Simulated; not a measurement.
# KRu4: a trial structure relaxed, part 2 of 3

Aim: relax a trial structure of KRu4 and see where it ends.

DFT PBE, scalar-relativistic, plane waves, PAW.

## (3) Rough relaxation on the coarse mesh

Contents of input.yaml:

```yaml
crystal:
  lattice:
    - [-3.16305979, 3.16305979, 1.97198023]
    - [3.16305979, -3.16305979, 1.97198023]
    - [3.16305979, 3.16305979, -1.97198023]
  atoms:
    - { symbol: K, position: [0.0, 0.0, 0.0] }
    - { symbol: Ru, position: [0.60000002, 0.2, 0.80000001] }
    - { symbol: Ru, position: [0.8, 0.60000002, 0.40000002] }
    - { symbol: Ru, position: [0.39999998, 0.8, 0.19999999] }
    - { symbol: Ru, position: [0.2, 0.39999998, 0.59999998] }
basis:
  ecutwfc: 420
kpoints:
  mp_grid: { grid: [6, 6, 6] }
hamiltonian:
  xc: pbe
scf:
  occupations: { method: gaussian, width: 0.1 }
  lower_state_search: "off"
output:
  forces: true
  stress: true
  eigenvalues: true
relax:
  adjacent_minimum: "off"
  f_tol: 0.04
  max_steps: 70
  cell: { stress_tol: 0.4 }
```

Launch:

```bash
> dft run input.yaml --threads 1 --pin off --max-ram 2560MiB --backend cpu --events-out ev --progress --plain --runs-dir out
```

The log of the run:

```text
Warning: RAYON_NUM_THREADS=1 ignored (pool sized by the plan → 1); use --threads N
Engine: dft, x86_64-unknown-linux-gnu
Pseudopotentials: kind: paw
Pseudopotential: K, paw, valence charge 9, recommended cutoff 420 eV (normal), K.paw
Pseudopotential: Ru, paw, valence charge 16, recommended cutoff 420 eV (normal), Ru.paw
Functional definition: PBE
  parameter kappa = 0.804
  parameter beta = 0.06672455060314922
  exchange = pbe_x(kappa = kappa, mu = beta*pi^2/3)
  correlation = pbe_c(beta = beta)
Crystal: 5 atoms, lattice volume = 78.918 Å³
Basis set: ecut = 420 eV, 1551 PW (Γ), exchange–correlation on 72×72×72 points (8 copies of the dense FFT grid, shifted against one another)
Bands: 44, of which v1, the nominal top of the filled ones, is band 37 counted from 1 (36 counted from 0)
Symmetry: 8 space group operations
Space group: I4/m (ITA 87), of the structure as read, at distance tolerance 4.3e-5 Å
k-points: 36 of 216
Non-local potential: K, projectors of the file, l = 0: 3, l = 1: 2, l = 2: 2
Non-local potential: Ru, projectors of the file, l = 0: 3, l = 1: 2, l = 2: 2, l = 3: 1
PAW form: soft (Blöchl's): semilocal exchange-correlation on the pseudo side does not see the compensation charge
PAW one-centre angular grid: K, 110 points (default); XC on 64 Gauss nodes
PAW one-centre angular grid: Ru, 590 points (default); XC on 64 Gauss nodes
Initial density: superposition of atomic densities (neutral atoms: chi_scale 0, normalization atom), corrected by the library's trained network
Initial wavefunctions: pseudopotential atomic-orbital guess
Functional: x = pbe(κ = 0.804, μ = 0.2195149727645171), c = pbe(β = 0.06672455060314922)
SCF iter   1: F=—  HF=-25045.881519 eV  |F-HF|=—  |Δ(HF+E_count)|=         —  Δρ=1.13e-2  dr2=3.11e-2  ethr=1.77e-3  ⟨swp⟩=5.6  Hψ=5708  notcnv=0
preconditioner: auto → Kerker (q_TF=auto, 2.693 Å⁻¹)  [metal: Δε(μ)=0.040 eV  Ē_g=5.562 eV  σ=0.100 eV  W_gap=0.22  n_scr=16 (ndim 8)  ℏωp=26.1 eV  f_vac=0.000  D(μ)=8.88/eV (n_scr^D=142)]
SCF iter   2: F=—  HF=-25045.878699 eV  |F-HF|=—  |Δ(HF+E_count)|=   2.82e-3  Δρ=5.70e-3  dr2=9.01e-3  ethr=4.25e-5  ⟨swp⟩=1.3  Hψ=1884  notcnv=0
SCF iter   3: F=—  HF=-25045.877976 eV  |F-HF|=—  |Δ(HF+E_count)|=   7.23e-4  Δρ=7.54e-4  dr2=3.02e-4  ethr=1.23e-5  ⟨swp⟩=2.4  Hψ=2423  notcnv=0
SCF iter   4: F=—  HF=-25045.877967 eV  |F-HF|=—  |Δ(HF+E_count)|=   9.08e-6  Δρ=1.58e-4  dr2=1.52e-5  ethr=4.14e-7  ⟨swp⟩=2.5  Hψ=2726  notcnv=0
SCF iter   5: F=—  HF=-25045.877969 eV  |F-HF|=—  |Δ(HF+E_count)|=   1.51e-6  Δρ=4.17e-5  dr2=7.95e-7  ethr=2.08e-8  ⟨swp⟩=2.3  Hψ=2356  notcnv=0
SCF iter   6: F=-25045.877969 eV  HF=-25045.877969 eV  |F-HF|=2.15e-9  |Δ(HF+E_count)|=   1.28e-7  Δρ=9.71e-6  dr2=4.55e-8  ethr=1.37e-10  ⟨swp⟩=7.6  Hψ=6664  notcnv=0
SCF 1 converged in 6 iterations: F = -25045.877969 eV  dr2 = 4.55e-8
relax step   1: F+E_penalty+E_count = -25045.87796888 eV  Δ(F+E_penalty+E_count) = +0.000e0 eV  max|allowed force component| = 1.270e0 eV/Å  Δτ_max = 0.0000 Å  P = -0.875 GPa  Ω = 78.918 Å³  (6 SCF iters, dr2 threshold 1.00e-7 eV, accepted)
Crystal: 5 atoms, lattice volume = 77.955 Å³
Basis set: ecut = 420 eV, 1527 PW (Γ), exchange–correlation on 72×72×72 points (8 copies of the dense FFT grid, shifted against one another)
Initial density: handed on by an earlier stage of this run
Initial wavefunctions: those handed on with the density
iter 1 solved again at ethr=2.03e-4 eV; its pass at ethr=3.10e-3 eV (dr2=1.48e-1 eV) is discarded
SCF iter   1: F=—  HF=-25046.298526 eV  |F-HF|=—  |Δ(HF+E_count)|=         —  Δρ=2.16e-2  dr2=1.51e-1  ethr=2.03e-4  ⟨swp⟩=1.0  Hψ=6819  notcnv=0
preconditioner: auto → Kerker (q_TF=auto, 2.699 Å⁻¹)  [metal: Δε(μ)=0.008 eV  Ē_g=5.852 eV  σ=0.100 eV  W_gap=0.05  n_scr=16 (ndim 8)  ℏωp=26.3 eV  f_vac=0.000  D(μ)=7.96/eV (n_scr^D=102)]
SCF iter   2: F=—  HF=-25046.289080 eV  |F-HF|=—  |Δ(HF+E_count)|=   9.45e-3  Δρ=1.18e-2  dr2=6.00e-2  ethr=2.03e-4  ⟨swp⟩=1.0  Hψ=1584  notcnv=0
SCF iter   3: F=—  HF=-25046.283238 eV  |F-HF|=—  |Δ(HF+E_count)|=   5.84e-3  Δρ=1.67e-3  dr2=4.18e-3  ethr=8.22e-5  ⟨swp⟩=2.3  Hψ=2148  notcnv=0
SCF iter   4: F=—  HF=-25046.282435 eV  |F-HF|=—  |Δ(HF+E_count)|=   8.03e-4  Δρ=4.80e-4  dr2=1.77e-4  ethr=5.73e-6  ⟨swp⟩=2.0  Hψ=2170  notcnv=0
SCF iter   5: F=—  HF=-25046.282418 eV  |F-HF|=—  |Δ(HF+E_count)|=   1.68e-5  Δρ=1.26e-4  dr2=1.99e-5  ethr=2.42e-7  ⟨swp⟩=2.3  Hψ=2467  notcnv=0
SCF iter   6: F=—  HF=-25046.282416 eV  |F-HF|=—  |Δ(HF+E_count)|=   2.61e-6  Δρ=4.84e-5  dr2=1.68e-6  ethr=2.73e-8  ⟨swp⟩=2.0  Hψ=2474  notcnv=0
SCF iter   7: F=-25046.282415 eV  HF=-25046.282415 eV  |F-HF|=2.53e-8  |Δ(HF+E_count)|=   3.17e-7  Δρ=1.22e-5  dr2=7.55e-8  ethr=6.85e-10  ⟨swp⟩=5.1  Hψ=6585  notcnv=0
SCF 2 converged in 7 iterations: F = -25046.282415 eV  dr2 = 7.55e-8
relax step   2: F+E_penalty+E_count = -25046.28241537 eV  Δ(F+E_penalty+E_count) = -4.044e-1 eV  max|allowed force component| = 5.411e-1 eV/Å  Δτ_max = 0.1586 Å  P = +7.847 GPa  Ω = 77.955 Å³  energy of the carried Pulay correction = +2.541e-4 eV  (7 SCF iters, dr2 threshold 5.00e-7 eV, accepted)
Crystal: 5 atoms, lattice volume = 85.311 Å³
Basis set: ecut = 420 eV, 1687 PW (Γ), exchange–correlation on 72×72×72 points (8 copies of the dense FFT grid, shifted against one another)
iter 1 solved again at ethr=1.06e-4 eV; its pass at ethr=3.10e-3 eV (dr2=7.76e-2 eV) is discarded
SCF iter   1: F=—  HF=-25046.430513 eV  |F-HF|=—  |Δ(HF+E_count)|=         —  Δρ=9.75e-3  dr2=7.89e-2  ethr=1.06e-4  ⟨swp⟩=1.0  Hψ=8054  notcnv=0
preconditioner: auto → Kerker (q_TF=auto, 2.658 Å⁻¹)  [metal: Δε(μ)=0.007 eV  Ē_g=5.443 eV  σ=0.100 eV  W_gap=0.04  n_scr=16 (ndim 8)  ℏωp=25.1 eV  f_vac=0.000  D(μ)=8.17/eV (n_scr^D=94)]
SCF iter   2: F=—  HF=-25046.417553 eV  |F-HF|=—  |Δ(HF+E_count)|=   1.30e-2  Δρ=4.94e-3  dr2=1.95e-2  ethr=1.06e-4  ⟨swp⟩=2.0  Hψ=2107  notcnv=0
SCF iter   3: F=—  HF=-25046.414908 eV  |F-HF|=—  |Δ(HF+E_count)|=   2.64e-3  Δρ=1.13e-3  dr2=1.11e-3  ethr=2.67e-5  ⟨swp⟩=2.0  Hψ=2133  notcnv=0
SCF iter   4: F=—  HF=-25046.414869 eV  |F-HF|=—  |Δ(HF+E_count)|=   3.90e-5  Δρ=2.20e-4  dr2=8.59e-5  ethr=1.52e-6  ⟨swp⟩=2.3  Hψ=1966  notcnv=0
SCF iter   5: F=—  HF=-25046.414856 eV  |F-HF|=—  |Δ(HF+E_count)|=   1.35e-5  Δρ=7.45e-5  dr2=9.36e-6  ethr=1.18e-7  ⟨swp⟩=2.0  Hψ=1952  notcnv=0
SCF iter   6: F=—  HF=-25046.414854 eV  |F-HF|=—  |Δ(HF+E_count)|=   1.75e-6  Δρ=2.71e-5  dr2=5.04e-7  ethr=1.28e-8  ⟨swp⟩=2.0  Hψ=2201  notcnv=0
SCF iter   7: F=-25046.414854 eV  HF=-25046.414854 eV  |F-HF|=7.09e-9  |Δ(HF+E_count)|=   3.69e-8  Δρ=5.62e-6  dr2=2.58e-8  ethr=6.85e-10  ⟨swp⟩=4.4  Hψ=5182  notcnv=0
SCF 3 converged in 7 iterations: F = -25046.414854 eV  dr2 = 2.58e-8
relax step   3: F+E_penalty+E_count = -25046.41485416 eV  Δ(F+E_penalty+E_count) = -1.324e-1 eV  max|allowed force component| = 3.161e-1 eV/Å  Δτ_max = 0.0214 Å  P = -5.185 GPa  Ω = 85.311 Å³  energy of the carried Pulay correction = -1.611e-3 eV  (7 SCF iters, dr2 threshold 5.00e-7 eV, accepted)
Crystal: 5 atoms, lattice volume = 83.321 Å³
Basis set: ecut = 420 eV, 1647 PW (Γ), exchange–correlation on 72×72×72 points (8 copies of the dense FFT grid, shifted against one another)
iter 1 solved again at ethr=1.72e-5 eV; its pass at ethr=3.10e-3 eV (dr2=1.25e-2 eV) is discarded
SCF iter   1: F=—  HF=-25046.489161 eV  |F-HF|=—  |Δ(HF+E_count)|=         —  Δρ=5.25e-3  dr2=1.11e-2  ethr=1.72e-5  ⟨swp⟩=2.0  Hψ=8040  notcnv=0
preconditioner: auto → Kerker (q_TF=auto, 2.669 Å⁻¹)  [metal: Δε(μ)=0.015 eV  Ē_g=5.636 eV  σ=0.100 eV  W_gap=0.09  n_scr=16 (ndim 8)  ℏωp=25.4 eV  f_vac=0.000  D(μ)=7.37/eV (n_scr^D=90)]
SCF iter   2: F=—  HF=-25046.487377 eV  |F-HF|=—  |Δ(HF+E_count)|=   1.78e-3  Δρ=2.67e-3  dr2=2.84e-3  ethr=1.52e-5  ⟨swp⟩=1.0  Hψ=1584  notcnv=0
SCF iter   3: F=—  HF=-25046.487081 eV  |F-HF|=—  |Δ(HF+E_count)|=   2.96e-4  Δρ=5.19e-4  dr2=1.47e-4  ethr=3.89e-6  ⟨swp⟩=2.4  Hψ=2724  notcnv=0
SCF iter   4: F=—  HF=-25046.487091 eV  |F-HF|=—  |Δ(HF+E_count)|=   9.88e-6  Δρ=1.06e-4  dr2=1.37e-5  ethr=2.02e-7  ⟨swp⟩=2.3  Hψ=2287  notcnv=0
SCF iter   5: F=—  HF=-25046.487090 eV  |F-HF|=—  |Δ(HF+E_count)|=   1.36e-6  Δρ=3.93e-5  dr2=1.55e-6  ethr=1.87e-8  ⟨swp⟩=2.4  Hψ=2454  notcnv=0
SCF iter   6: F=-25046.487089 eV  HF=-25046.487089 eV  |F-HF|=1.56e-8  |Δ(HF+E_count)|=   1.91e-7  Δρ=1.17e-5  dr2=1.28e-7  ethr=6.85e-10  ⟨swp⟩=4.4  Hψ=5271  notcnv=0
SCF 4 converged in 6 iterations: F = -25046.487089 eV  dr2 = 1.28e-7
relax step   4: F+E_penalty+E_count = -25046.48708932 eV  Δ(F+E_penalty+E_count) = -7.224e-2 eV  max|allowed force component| = 7.213e-2 eV/Å  Δτ_max = 0.0211 Å  P = +0.017 GPa  Ω = 83.321 Å³  energy of the carried Pulay correction = -1.123e-3 eV  (6 SCF iters, dr2 threshold 5.00e-7 eV, accepted)
Crystal: 5 atoms, lattice volume = 82.965 Å³
Basis set: ecut = 420 eV, 1631 PW (Γ), exchange–correlation on 72×72×72 points (8 copies of the dense FFT grid, shifted against one another)
iter 1 solved again at ethr=8.64e-7 eV; its pass at ethr=3.10e-3 eV (dr2=6.31e-4 eV) is discarded
SCF iter   1: F=—  HF=-25046.488252 eV  |F-HF|=—  |Δ(HF+E_count)|=         —  Δρ=1.00e-3  dr2=5.45e-4  ethr=8.64e-7  ⟨swp⟩=2.6  Hψ=6564  notcnv=0
preconditioner: auto → Kerker (q_TF=auto, 2.671 Å⁻¹)  [metal: Δε(μ)=0.008 eV  Ē_g=5.634 eV  σ=0.100 eV  W_gap=0.04  n_scr=16 (ndim 8)  ℏωp=25.5 eV  f_vac=0.000  D(μ)=7.48/eV (n_scr^D=90)]
SCF iter   2: F=—  HF=-25046.488193 eV  |F-HF|=—  |Δ(HF+E_count)|=   5.85e-5  Δρ=5.12e-4  dr2=1.68e-4  ethr=7.46e-7  ⟨swp⟩=1.1  Hψ=1591  notcnv=0
SCF iter   3: F=—  HF=-25046.488170 eV  |F-HF|=—  |Δ(HF+E_count)|=   2.38e-5  Δρ=1.00e-4  dr2=1.72e-5  ethr=2.30e-7  ⟨swp⟩=1.4  Hψ=1641  notcnv=0
SCF iter   4: F=—  HF=-25046.488166 eV  |F-HF|=—  |Δ(HF+E_count)|=   4.06e-6  Δρ=3.09e-5  dr2=1.12e-6  ethr=2.35e-8  ⟨swp⟩=2.0  Hψ=2103  notcnv=0
iter 5 did not close the SCF: its close was put off for the readings that it lacked (scf_convergence_deferred on its scf_iter line)
SCF iter   5: F=-25046.488165 eV  HF=-25046.488165 eV  |F-HF|=6.06e-8  |Δ(HF+E_count)|=   2.13e-7  Δρ=1.03e-5  dr2=1.28e-7  ethr=1.54e-9  ⟨swp⟩=2.0  Hψ=2852  notcnv=0
SCF iter   6: F=-25046.488165 eV  HF=-25046.488165 eV  |F-HF|=5.43e-9  |Δ(HF+E_count)|=   1.82e-8  Δρ=3.26e-6  dr2=1.27e-8  ethr=1.75e-10  ⟨swp⟩=2.0  Hψ=4369  notcnv=0
SCF 5 converged in 6 iterations: F = -25046.488165 eV  dr2 = 1.27e-8
relax step   5: F+E_penalty+E_count = -25046.48816527 eV  Δ(F+E_penalty+E_count) = -1.076e-3 eV  max|allowed force component| = 2.391e-2 eV/Å  Δτ_max = 0.0069 Å  P = +0.092 GPa  Ω = 82.965 Å³  energy of the carried Pulay correction = -1.034e-3 eV  (6 SCF iters, dr2 threshold 4.28e-7 eV, accepted)
Initial wavefunctions: pseudopotential atomic-orbital guess (no wavefunctions were taken with the density)
iter 1 solved again at ethr=1.73e-7 eV; its pass at ethr=3.10e-3 eV (dr2=1.26e-4 eV) is discarded
SCF iter   1: F=—  HF=-25046.488850 eV  |F-HF|=—  |Δ(HF+E_count)|=         —  Δρ=3.63e-4  dr2=4.22e-6  ethr=1.73e-7  ⟨swp⟩=3.0  Hψ=9375  notcnv=0
preconditioner: auto → Kerker (q_TF=auto, 2.671 Å⁻¹)  [metal: Δε(μ)=0.009 eV  Ē_g=5.633 eV  σ=0.100 eV  W_gap=0.05  n_scr=16 (ndim 8)  ℏωp=25.5 eV  f_vac=0.000  D(μ)=7.48/eV (n_scr^D=90)]
SCF iter   2: F=—  HF=-25046.489086 eV  |F-HF|=—  |Δ(HF+E_count)|=   2.36e-4  Δρ=1.83e-4  dr2=9.85e-7  ethr=5.78e-9  ⟨swp⟩=1.1  Hψ=1587  notcnv=0
SCF iter   3: F=—  HF=-25046.489169 eV  |F-HF|=—  |Δ(HF+E_count)|=   8.30e-5  Δρ=1.11e-5  dr2=1.11e-8  ethr=1.35e-9  ⟨swp⟩=2.2  Hψ=2402  notcnv=0
iter 4 did not close the SCF: its close was put off for the readings that it lacked (scf_convergence_deferred on its scf_iter line)
SCF iter   4: F=-25046.489169 eV  HF=-25046.489169 eV  |F-HF|=6.69e-10  |Δ(HF+E_count)|=   2.33e-7  Δρ=1.09e-6  dr2=5.82e-10  ethr=1.53e-11  ⟨swp⟩=2.4  Hψ=2918  notcnv=0
iter 5 did not close the SCF: its close was put off for the readings that it lacked (scf_convergence_deferred on its scf_iter line)
SCF iter   5: F=-25046.489169 eV  HF=-25046.489169 eV  |F-HF|=2.91e-11  |Δ(HF+E_count)|=  8.40e-10  Δρ=2.87e-7  dr2=1.09e-10  ethr=1.00e-12  ⟨swp⟩=2.0  Hψ=1978  notcnv=0
SCF iter   6: F=-25046.489169 eV  HF=-25046.489169 eV  |F-HF|=7.28e-12  |Δ(HF+E_count)|=  7.28e-12  Δρ=9.84e-8  dr2=1.21e-11  ethr=1.00e-12  ⟨swp⟩=2.0  Hψ=4487  notcnv=0
SCF 6 converged in 6 iterations: F = -25046.489169 eV  dr2 = 1.21e-11
relax step   6: F+E_penalty+E_count = -25046.48916928 eV  Δ(F+E_penalty+E_count) = -1.004e-3 eV  max|allowed force component| = 2.412e-2 eV/Å  Δτ_max = 0.0000 Å  P = +0.112 GPa  Ω = 82.965 Å³  stress off target by 1.29e-1 GPa  SCF on the basis re-selected at this cell (its energy is not comparable with the rows above)  (6 SCF iters)
basis re-selected at this cell: Δ(F+E_penalty+E_count) = -1.004e-3 eV, ΔP = +0.020 GPa vs the last step (what re-selecting the basis moved, of the pressure what is left beyond the Pulay correction that the steps carried, after the strain that the cell walked since its last selection, with what the two solves' SCF thresholds leave and, on support functions, any second-order correction that the steps lacked; it is no measure of the basis error at this ecutwfc). This SCF's stress stands 1.29e-1 GPa from its target on what of the cell is left free (relax.cell.stress_tol is 4.00e-1 GPa) and its largest allowed force component is 2.41e-2 eV/Å (relax.f_tol is 4.00e-2 eV/Å): within both
SCF converged after 6 iterations
Free energy (F): -25046.489169 eV
Harris-Foulkes:  -25046.489169 eV  (|F-HF|=7.28e-12)
Internal energy: -25046.451785 eV  (E = F + TS)
E sigma→0 (E₀):  -25046.470477 eV
Entropy (-TS):   -0.037384 eV (-7.477 meV/atom)
Fermi energy:    17.080157 eV
--- Per-component energies (eV) ---
  E_band       = -564.408577
  E_kinetic    = 2315.214283
  E_local      = -6981.976333  (includes V_loc(G=0)·N_el)
  E_nonlocal   = 1394.924841
  E_hartree    = 2373.154568
  E_xc         = -893.707796
  E_vxc        = -1116.771486  (∫ρ·V_xc dr)
  E_paw        = -14628.952554  (= ΣΔE_a)
  E_vpaw       = -922.108344  (= ΣTr[D̂ρ^β])
  E_aug_tail   = -0.000779  (compensation charges beyond the density's cutoff)
  E_ewald      = -8625.108016
  E_smearing   = -0.037384  (= −TS)
  E_closure    = -0.000000  (closes the sum)
  Σ components = -25046.489169   (vs F -25046.489169, Δ=0.00e0)
--- Forces (eV/Å), atoms counted from 1 ---
  atom   1  K      0.00000000     0.00000000     0.00000000
  atom   2  Ru    -0.02412143    -0.01128020     0.00000000
  atom   3  Ru    -0.01128020     0.02412143     0.00000000
  atom   4  Ru     0.02412143     0.01128020     0.00000000
  atom   5  Ru     0.01128020    -0.02412143     0.00000000
  max |Σ_I F_I| component: 3.47e-18 eV/Å
--- Stress (GPa, compression-positive) ---
        0.103644      -0.000000       0.000000
        0.000000       0.103644       0.000000
        0.000000       0.000000       0.128766
  P = ⅓ Tr σ = 0.1120 GPa (1.120 kbar)
--- Band table (eV; the first three rows and the last of 36) ---
  k-point 0: bands = ["-55.4347", "-55.2958", "-55.2958", "-55.2825", "-25.7933", "-25.6917", "-25.4911", "-25.4028", "-25.4028", "-25.3484", "-25.3343", "-25.3343", "-25.0810", "-25.0597", "-25.0597", "-25.0539", "-12.2565", "3.8846", "3.8846", "4.1118", "11.1164", "13.0867", "13.1286", "13.1286", "13.5176", "14.0870", "14.3544", "14.7508", "14.7508", "14.7598", "15.5099", "15.7353", "15.7353", "16.2388", "16.2388", "16.6990", "17.0718", "17.3356", "17.3356", "18.3563", "18.8905", "19.3105", "21.4286", "23.2910"]
  k-point 1: bands = ["-55.4324", "-55.2998", "-55.2956", "-55.2809", "-25.7876", "-25.7014", "-25.4781", "-25.4030", "-25.3872", "-25.3631", "-25.3384", "-25.3188", "-25.0866", "-25.0803", "-25.0591", "-25.0503", "-12.2547", "3.8603", "3.8916", "4.1157", "11.3716", "12.8910", "12.9551", "13.1187", "13.4688", "13.9696", "14.1784", "14.7195", "14.8026", "14.9980", "15.3882", "15.7969", "16.2387", "16.2516", "16.4374", "16.6500", "16.9666", "17.2532", "17.5312", "18.3193", "18.8368", "19.0883", "20.9160", "23.1647"]
  k-point 2: bands = ["-55.4277", "-55.3069", "-55.2953", "-55.2790", "-25.7770", "-25.7188", "-25.4428", "-25.4032", "-25.3761", "-25.3568", "-25.3503", "-25.3033", "-25.1263", "-25.0992", "-25.0568", "-25.0448", "-12.2510", "3.8134", "3.9055", "4.1237", "11.9825", "12.5648", "12.7074", "12.9936", "13.3932", "13.9443", "14.0942", "14.6178", "14.7688", "15.1967", "15.2822", "15.8358", "16.3191", "16.5015", "16.6746", "16.8098", "17.0248", "17.1523", "17.8275", "18.2975", "18.4933", "18.7485", "21.0155", "22.8361"]
  k-point 35: bands = ["-55.4150", "-55.3095", "-55.3095", "-55.2750", "-25.7587", "-25.7353", "-25.4199", "-25.3423", "-25.3417", "-25.3417", "-25.3348", "-25.3348", "-25.1410", "-25.1410", "-25.1347", "-25.0320", "-12.2435", "3.8474", "3.8474", "4.1359", "12.3618", "12.6257", "12.8401", "12.9251", "12.9251", "13.4779", "13.6199", "14.7677", "14.7677", "14.9867", "15.8399", "15.8399", "16.4832", "16.8944", "17.1989", "17.6006", "17.6006", "17.7283", "18.1341", "18.1341", "18.4531", "18.9213", "18.9213", "19.1060"]
--- Relaxed structure (5 steps of the walk, 5 accepted, 1 SCFs on fresh bases) ---
  F+E_penalty+E_count = -25046.48916928 eV   max|allowed force component| = 2.412e-2 eV/Å   (the final SCF, on the basis selected at the relaxed cell)
  cell:  # Å, volume = 82.9650 Å³
    - [-3.296725619687013, 3.296725619687013, 1.9084002074818383]
    - [3.296725619687013, -3.296725619687013, 1.9084002074818383]
    - [3.296725619687013, 3.296725619687013, -1.9084002074818383]
  atoms:
    - { symbol: K, position: [-6.581185021394008e-19, -1.233972191511377e-19, -7.815157212905383e-19] }
    - { symbol: Ru, position: [0.5924965220541506, 0.1715952685084667, 0.7640917905626173] }
    - { symbol: Ru, position: [0.8284047314915335, 0.5924965220541507, 0.4209012535456839] }
    - { symbol: Ru, position: [0.4075034779458493, 0.8284047314915333, 0.2359082094373826] }
    - { symbol: Ru, position: [0.1715952685084667, 0.4075034779458495, 0.5790987464543162] }
```

Run time: 35 s. Hardware: 1 thread of Intel Xeon Platinum 8259CL at 2.50GHz (Skylake/Cascade Lake), shared host; peak memory 0.46 GiB.

Step by step:

```
step  energy from step 1 (eV/cell)  largest force component (eV/Å)  pressure (GPa)  volume (Å³)
   1                        0.0000                          1.2704           -0.88        78.92
   2                       -0.4044                          0.5411            7.85        77.95
   3                       -0.5369                          0.3161           -5.18        85.31
   4                       -0.6091                          0.0721            0.02        83.32
   5                       -0.6102                          0.0239            0.09        82.97
   6                       -0.6112                          0.0241            0.11        82.97
```

Step 1 is the start. Step 6 repeats the geometry before it on a plane-wave basis chosen anew for that cell, so its energy need not be comparable with the rows above.

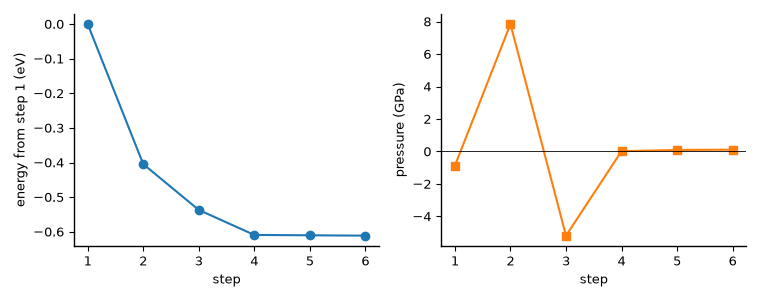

Energy and pressure along the relaxation.

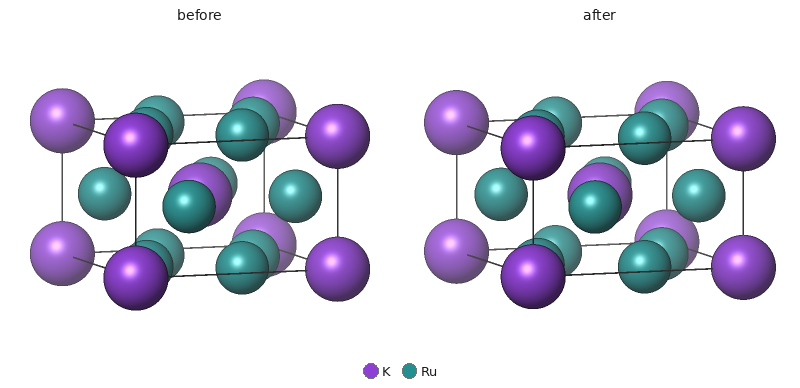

Before and after, at one scale.

Lengths and angles in the start's conventional setting:

|  | before | after | change |
| --- | --- | --- | --- |
| a (Å) | 6.326 | 6.593 | +4.2 % |
| b (Å) | 6.326 | 6.593 | +4.2 % |
| c (Å) | 3.944 | 3.817 | -3.2 % |
| volume (Å³/atom) | 15.78 | 16.59 | +5.1 % |
| shortest distance (Å) | 2.809 | 2.571 | -8.5 % |
| space group (0.01 Å) | I4/m | I4/m | same |

The run keeps the 8 symmetry operations of the start, so it could not have lowered the symmetry.

(Part 2 of 3 ends here.)
